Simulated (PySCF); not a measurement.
## Run report: C4H7O2P, NMR shielding calculation

The run: NMR shielding calculation of C4H7O2P, SMILES C#C[P@@](=O)(O)CC. Method and program: GIAO PBE0/pcSseg-1 NMR shielding, non-relativistic, gas phase (PySCF 2.14.0).

The geometry comes from this level: GFN2-xTB, normal-mode sample at 600 K. It belongs to a series of runs on one base structure; here: normal-mode sample 4 at 600 K. Figures and captions count atoms from 1; the log counts them from 0 in places.

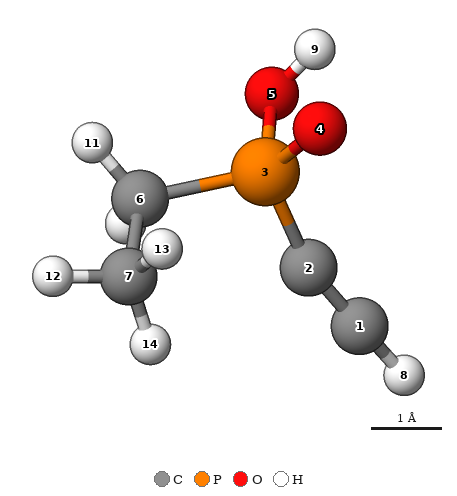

Fig. 1: The input geometry (ball-and-stick view, seen at a tilt; atoms are numbered from 1 in the order of the input). Bond lengths as drawn: C–C 1.24 to 1.60 Å, C–H 1.07 to 1.17 Å, C–P 1.70 to 1.84 Å, H–O 0.94 Å and O–P 1.50 to 1.69 Å.

**Input**
```
{"job": {"kind": "nmr", "xc": "PBE0", "basis": "pcSseg-1"}, "charge": 0, "multiplicity": 1}
C      1.701791    -2.183986     0.501906
C      1.146996    -1.079010     0.363271
P      0.754645     0.576722     0.381250
O      1.023292     1.372603     1.622018
O      1.870204     1.161206    -0.743870
C     -0.812072     0.588955    -0.586898
C     -1.915173    -0.024051     0.390323
H      2.259436    -3.166566     0.517862
H      2.421646     1.733779    -0.237633
H     -0.547386    -0.071693    -1.512255
H     -1.139054     1.515735    -1.010002
H     -2.910064     0.288899    -0.030280
H     -1.865070     0.558944     1.336288
H     -1.789645    -1.136822     0.383452
```

The first line tells a small driver script what to run in PySCF; the rest is the geometry in Å.

Hardware: 1 CPU thread, shared host.

Command:
```bash
OMP_NUM_THREADS=1 python <driver script> task.json out
```

**Log**
```
coarse grid: 12480 points
cycle   1  E = -647.5717530732  dE =  9.573e-01  |g| = 1.075e+00  |ddm| = 3.518e+00
cycle   2  E = -646.8446868435  dE =  7.271e-01  |g| = 2.127e+00  |ddm| = 3.630e+00
cycle   3  E = -647.7626951346  dE = -9.180e-01  |g| = 3.872e-01  |ddm| = 2.919e+00
cycle   4  E = -647.7928412796  dE = -3.015e-02  |g| = 1.168e-01  |ddm| = 4.537e-01
cycle   5  E = -647.7946915346  dE = -1.850e-03  |g| = 4.654e-02  |ddm| = 1.179e-01
cycle   6  E = -647.7951551361  dE = -4.636e-04  |g| = 1.314e-02  |ddm| = 4.602e-02
cycle   7  E = -647.7951770964  dE = -2.196e-05  |g| = 8.898e-03  |ddm| = 1.411e-02
cycle   8  E = -647.7951968001  dE = -1.970e-05  |g| = 1.264e-03  |ddm| = 6.156e-03
cycle   9  E = -647.7951971715  dE = -3.714e-07  |g| = 3.202e-04  |ddm| = 1.573e-03
final grid: 116784 points
cycle  10  E = -647.8597638899  dE = -1.631e-05  |g| = 9.831e-03  |ddm| = 2.567e-02
cycle  11  E = -647.8597297636  dE =  3.413e-05  |g| = 1.636e-02  |ddm| = 2.549e-02
cycle  12  E = -647.8597835147  dE = -5.375e-05  |g| = 2.250e-03  |ddm| = 1.749e-02
cycle  13  E = -647.8597844727  dE = -9.580e-07  |g| = 3.758e-04  |ddm| = 2.130e-03
cycle  14  E = -647.8597844938  dE = -2.104e-08  |g| = 1.575e-04  |ddm| = 4.442e-04
cycle  15  E = -647.8597844983  dE = -4.521e-09  |g| = 4.123e-05  |ddm| = 1.558e-04
cycle  16  E = -647.8597844985  dE = -2.304e-10  |g| = 2.838e-05  |ddm| = 4.510e-05
```

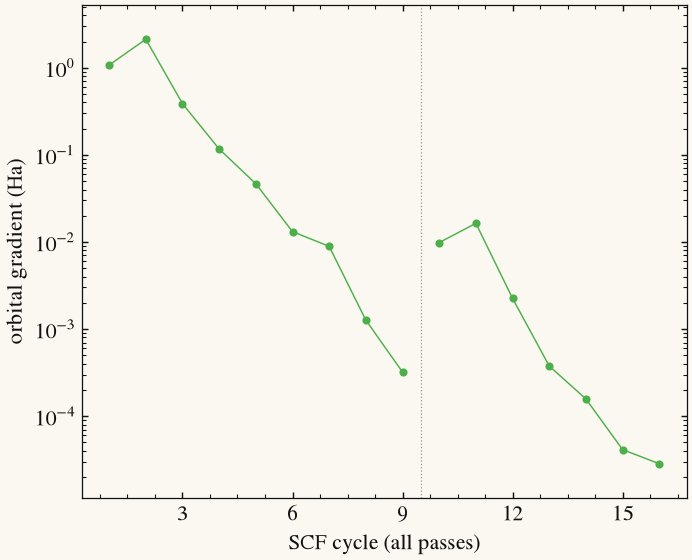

Fig. 2: Convergence of the self-consistent field: orbital gradient against the SCF cycle. The dotted line marks the change from a coarse to the final integration grid. The first 9 cycles use a coarse grid, the final grid takes over at cycle 10, and the field converges after 16 cycles in all.

```
converged SCF energy = -647.8597844985

GIAO shielding tensors (ppm)
atom      isotropic    diamagn.    paramagn.     s11        s22        s33       span
  0 C       74.502     261.650    -187.148      1.372      6.621    215.514    214.143
  1 C      102.731     271.206    -168.475     -1.517      5.501    304.209    305.727
  2 P      298.681     961.346    -662.665    186.187    259.510    450.347    264.160
  3 O      160.077     395.854    -235.777     94.085    139.140    247.005    152.920
  4 O      191.097     388.559    -197.462     89.273    195.110    288.908    199.635
  5 C      147.588     257.042    -109.454    134.544    142.675    165.545     31.002
  6 C      173.122     247.746     -74.624    164.805    170.282    184.279     19.474
  7 H       26.460      29.826      -3.366     22.413     22.501     34.466     12.053
  8 H       29.934      29.955      -0.022     23.734     26.043     40.024     16.290
  9 H       28.286      30.163      -1.877     25.426     27.260     32.171      6.744
 10 H       29.755      31.578      -1.823     25.107     28.850     35.309     10.203
 11 H       29.234      27.185       2.049     24.615     26.769     36.317     11.703
 12 H       29.347      28.365       0.983     24.550     28.909     34.582     10.032
 13 H       28.910      28.544       0.366     24.238     28.014     34.479     10.240
```

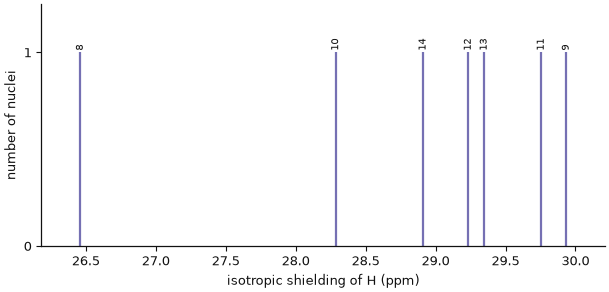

Fig. 3: Isotropic shieldings of the hydrogen nuclei in this fixed geometry, labelled by atom number; shielding grows to the right, so chemical shift grows to the left. The least shielded is H8 (26.5 ppm), the most shielded H9 (29.9 ppm).

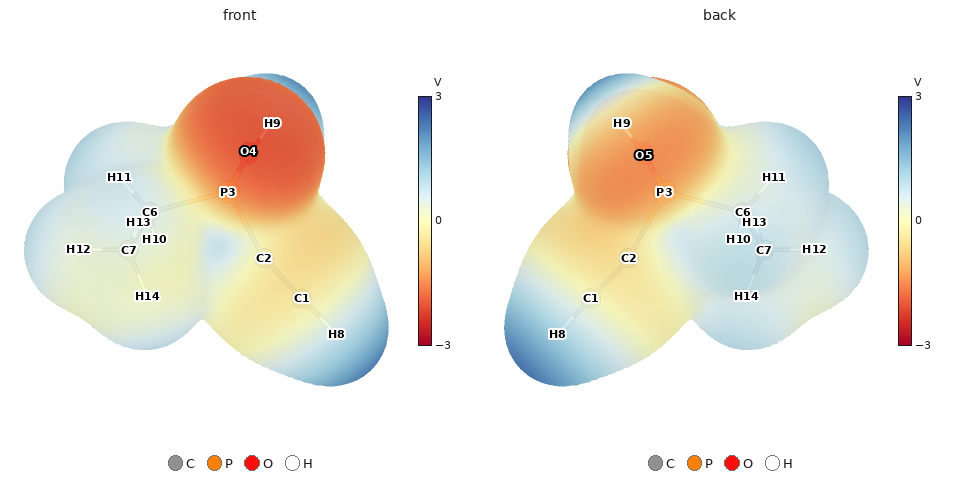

Fig. 4: The electrostatic potential painted on the density surface at 0.002 e/bohr³, seen at a tilt and from behind; red is negative and blue positive.

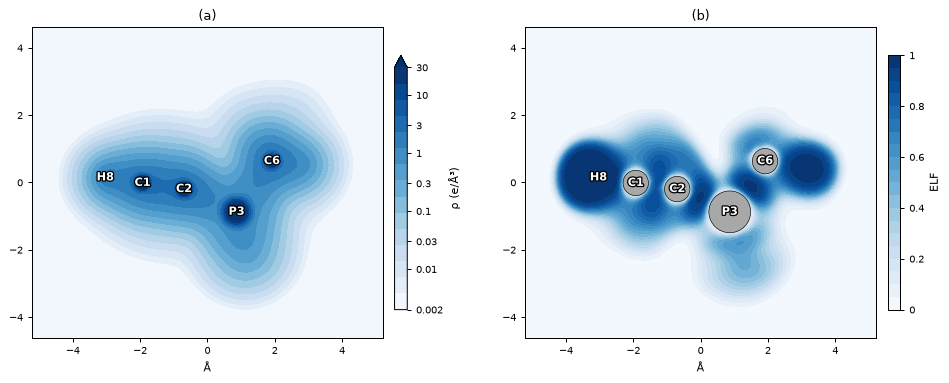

Fig. 5: (a) total electron density; (b) ELF on the plane of atoms C1, C2 and P3. Grey discs, where drawn, cover atomic cores. The plane passes through C, P and H nuclei. C–C (1.24 Å): ρ is about 2.5 e/Å³ halfway; the ELF peaks at about 0.85 between the atoms; a multiple bond by its length, whose ELF region spreads away from the axis.

**Summary**

```json
{"quantity": "outcome", "value": "converged"}
{"quantity": "total energy", "value": "−647.859784 hartree"}
{"quantity": "HOMO", "value": "−8.21 eV"}
{"quantity": "LUMO", "value": "−1.09 eV"}
{"quantity": "dipole moment", "value": "3.16 D"}
{"quantity": "isotropic shielding, C", "value": "74.5 to 173.1 ppm"}
{"quantity": "isotropic shielding, P", "value": "298.7 ppm"}
{"quantity": "isotropic shielding, O", "value": "160.1 to 191.1 ppm"}
{"quantity": "isotropic shielding, H", "value": "26.5 to 29.9 ppm"}
{"quantity": "wall time", "value": "27 s"}
{"quantity": "peak memory", "value": "0.74 GiB"}
```

Hardware used: one thread of Arm Neoverse V1. The machine was shared with other jobs.
